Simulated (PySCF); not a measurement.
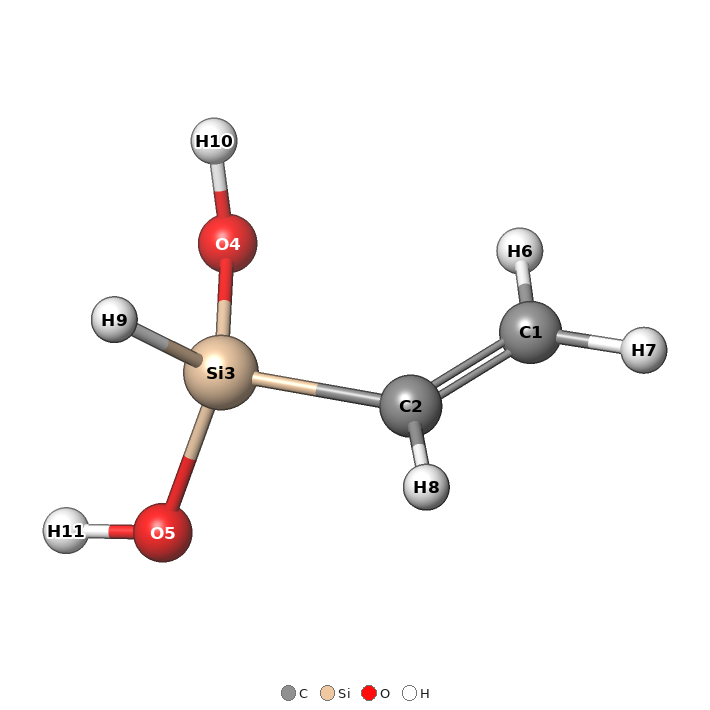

Atoms carry their numbers in the input. The computed structure is the end point of a PBE0-D3(BJ)/def2-SVP optimisation. No frequency run is at hand to confirm it as a minimum.

Question: How are the neighbours of atom 3 arranged?

Answer: Si3 has 4 neighbours (C2 at 1.85, O4 at 1.67, O5 at 1.66, H9 at 1.50 Å); the arrangement is tetrahedral.

Question: How are the neighbours of atom 4 arranged?

Answer: O4 has 2 neighbours (Si3 at 1.67, H10 at 0.96 Å); the arrangement is bent.

Question: What is the geometry at C2?

Answer: C2 has 3 neighbours (C1 at 1.34, Si3 at 1.85, H8 at 1.10 Å); the arrangement is trigonal planar.

Question: How are the neighbours of atom 5 arranged?

Answer: O5 has 2 neighbours (Si3 at 1.66, H11 at 0.96 Å); the arrangement is bent.

Question: What is the dihedral angle C1–C2–Si3–O5?

Answer: 118° in size, that is anticlinal.

Time and hardware: the PBE0-D3(BJ)/def2-SVP geometry optimisation behind this (11 atoms in its input) took 51 s of wall time on one thread (processor not recorded).
